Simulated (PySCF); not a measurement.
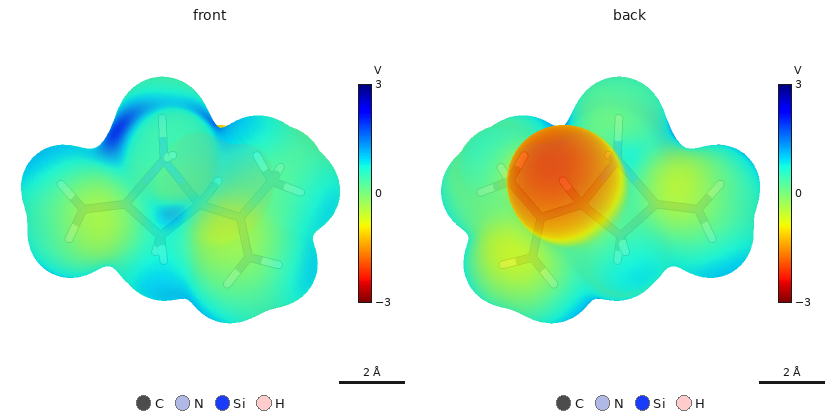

Figure. C8H11NSi (SMILES C=C1C[C@](C#N)(C(=C)C)[SiH2]1). The molecular electrostatic potential painted on the density surface at 0.002 e/bohr³, seen from the front and from behind; the colour scale runs from red (negative) to blue (positive).

Geometry: GFN2-xTB.

The calculation used PBE0/pcSseg-1, SCF density, gas phase, non-relativistic in PySCF.

```yaml
atoms:
  - { symbol: C, position_ang: [3.3401, 0.1683, -0.6383] }
  - { symbol: C, position_ang: [2.0715, 0.0659, -0.2798] }
  - { symbol: C, position_ang: [0.8415, 0.3729, -1.1027] }
  - { symbol: C, position_ang: [-0.2178, -0.3266, -0.2129] }
  - { symbol: C, position_ang: [-0.5459, -1.6060, -0.7561] }
  - { symbol: N, position_ang: [-0.7938, -2.6401, -1.1843] }
  - { symbol: C, position_ang: [-1.4932, 0.3893, 0.1229] }
  - { symbol: C, position_ang: [-1.9086, 1.4895, -0.4851] }
  - { symbol: C, position_ang: [-2.2888, -0.2675, 1.2114] }
  - { symbol: Si, position_ang: [1.1043, -0.5639, 1.2134] }
  - { symbol: H, position_ang: [3.6325, 0.5231, -1.6160] }
  - { symbol: H, position_ang: [4.1425, -0.0969, 0.0301] }
  - { symbol: H, position_ang: [0.8843, -0.0085, -2.1242] }
  - { symbol: H, position_ang: [0.6715, 1.4486, -1.1426] }
  - { symbol: H, position_ang: [-1.3718, 1.9603, -1.2900] }
  - { symbol: H, position_ang: [-2.8314, 1.9661, -0.2003] }
  - { symbol: H, position_ang: [-2.5438, -1.2877, 0.9241] }
  - { symbol: H, position_ang: [-1.7068, -0.3198, 2.1324] }
  - { symbol: H, position_ang: [-3.2068, 0.2805, 1.4069] }
  - { symbol: H, position_ang: [1.3004, -1.9272, 1.6911] }
  - { symbol: H, position_ang: [0.9111, 0.3965, 2.2996] }
```

> Which sites attract a positive test charge, and which a negative one?

A positive charge is drawn to the negative regions and a negative charge to the positive ones. The most negative region (about −2.0 V) lies over N6, the most positive (about +1.9 V) over Si10. N6 is a likely acceptor of a hydrogen bond.

> What dipole moment does the calculation give?

Its dipole moment is 4.07 D.

Cost: the PBE0/pcSseg-1 NMR shielding run behind this (21 atoms in its input) took 1.9 min of wall time on one thread of Arm Neoverse N1, with a peak memory of 1.1 GiB. The host was shared, so the time is rough.
